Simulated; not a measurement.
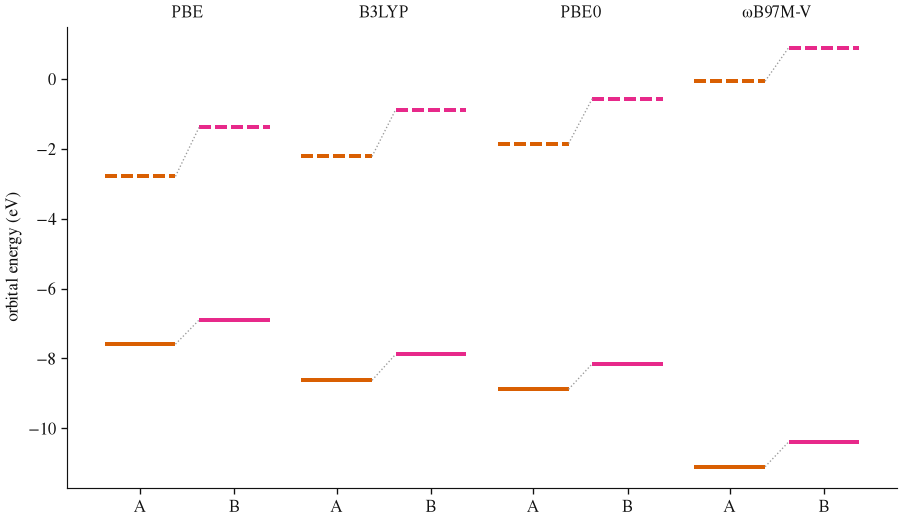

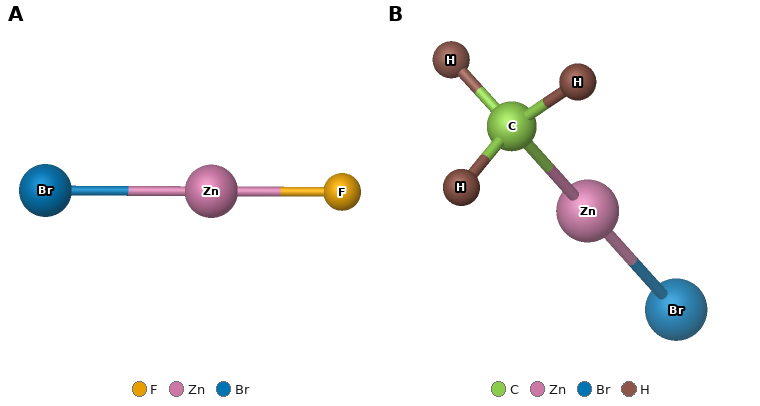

One change: A, ZnBrF (SMILES [F][Zn][Br]), becomes B, CH₃BrZn (SMILES [CH3][Zn][Br]). F on Zn is replaced by CH₃. HOMO (solid) and LUMO (dashed) computed in def2-TZVPP at PBE0-D4/def2-TZVP geometries, both minima by their frequencies, gas phase. Empty levels above zero depend strongly on the basis.

What does the change do to HOMO and LUMO?

Answer. PBE: the HOMO rises by 0.69 eV, the LUMO rises by 1.40 eV, and the separation goes from 4.80 to 5.51 eV. B3LYP: the HOMO rises by 0.74 eV, the LUMO rises by 1.34 eV, and the separation goes from 6.41 to 7.00 eV. PBE0: the HOMO rises by 0.73 eV, the LUMO rises by 1.28 eV, and the separation goes from 7.03 to 7.59 eV. ωB97M-V: the HOMO rises by 0.71 eV, the LUMO rises by 0.96 eV, and the separation goes from 11.03 to 11.29 eV.

Do the functionals agree on the effect?

Answer. They agree on the direction for both levels; the HOMO shift lies between 0.69 and 0.74 eV and the LUMO shift between 0.96 and 1.40 eV, while the separations themselves differ by up to 6.2 eV between functionals.
